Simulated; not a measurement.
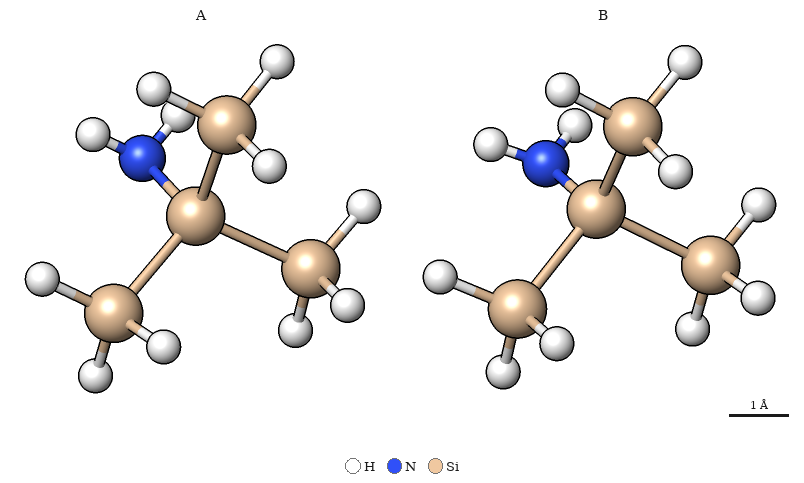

Two geometries of Si$_{4}$NH$_{11}$, drawn at one scale. One is the start of a relaxation, the other its converged end. Style: ball-and-stick. Shown at a tilt.

The calculation used RKS PBE0-D4/def2-TZVP. Settings: force threshold 0.005 eV/Å; at most 200 steps.

### Which geometry has the lower energy?

Structure B is the relaxed one. It is one of the separated reactants of a reaction. After 11 accepted moves (12 points after the start) the energy has fallen by 5.75 kcal/mol. Largest force component: 2.2 eV/Å at the start, 0.0016 eV/Å at the end. The line search rejected the trial step at point 4 of the run. The largest moves after the best rigid fit, 0.30 Å, are those of H atoms. Largest moves by element: H 0.30 Å, Si 0.14 Å, N 0.09 Å. Some distances before and after: N–Si 1.863 → 1.737 Å, H–N 1.020 → 1.008 Å, Si–Si 2.343 → 2.353 Å, H–Si 1.480 → 1.488 Å. Among the angles between lasting bonds that change: N–Si–Si 104.8° → 115.4°, H–N–Si 109.4° → 118.8°, Si–Si–H 101.7° → 109.2°.

Time and hardware: the PBE0-D4/def2-TZVP relaxation behind this (16 atoms in its input) took 30 s on one NVIDIA H100 GPU, with 5 threads of AMD EPYC 7R13. The host and GPU were shared with other jobs. The program was a development build.
